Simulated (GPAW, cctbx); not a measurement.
# TiAu: does the functional change the density? PBE, LDA, revPBE and r²SCAN

TiAu in the cubic space group Pm3̄m, a = 3.269 Å. The same cell was run with PBE, LDA, revPBE and r²SCAN in GPAW, and the bars show how far three structure factors of the conventional cell lie from those by PBE. The geometry is the one relaxed with PBE. Core electrons are frozen as in free atoms, for r²SCAN as in those by PBE.

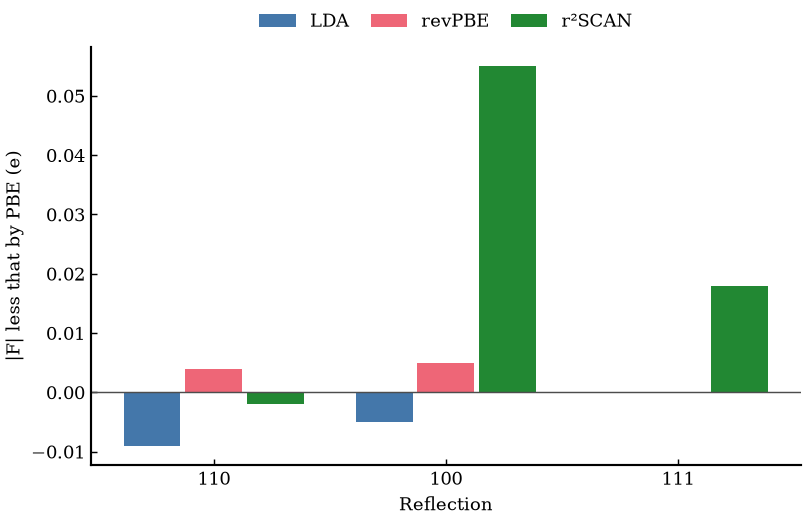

```
functional  F(110) (e)  F(100) (e)  F(111) (e)
       PBE      81.065      53.428      47.763
       LDA      81.056      53.423      47.763
    revPBE      81.069      53.433      47.763
    r²SCAN      81.063      53.483      47.781
```

The largest difference is 0.055 e, by r²SCAN on 100. For comparison, bonding itself changes |F| of 100 by −0.143 e with PBE, so the functional matters on that scale. The run says nothing on whether this crystal structure is the stable one.

Unless a measurement is named, the values are calculated.

What the underlying runs cost (TiAu), on shared hosts:

| program | run | level | atoms | k-mesh | cutoff | hardware | runs | wall time |
| --- | --- | --- | --- | --- | --- | --- | --- | --- |
| GPAW | SCF and density | PBE | 2 | 7×7×7 | 450 eV | 4 MPI ranks of Arm Neoverse V1 | 1 | 5.5 s |
| cctbx | structure factors | – | – | – | – | 1 thread of Arm Neoverse V1 | 4 | 0.26 to 0.28 s each |
| GPAW | SCF and density | LDA | 2 | 7×7×7 | 450 eV | 4 MPI ranks of Arm Neoverse V1 | 1 | 5.2 s |
| GPAW | SCF and density | revPBE | 2 | 7×7×7 | 450 eV | 4 MPI ranks of Arm Neoverse V1 | 1 | 5.4 s |
| GPAW | SCF and density | r2SCAN | 2 | 7×7×7 | 450 eV | 4 MPI ranks of Arm Neoverse V1 | 1 | 8.2 s |

Each time is that of one step. Some steps read the files of earlier runs, which need not all be listed here.
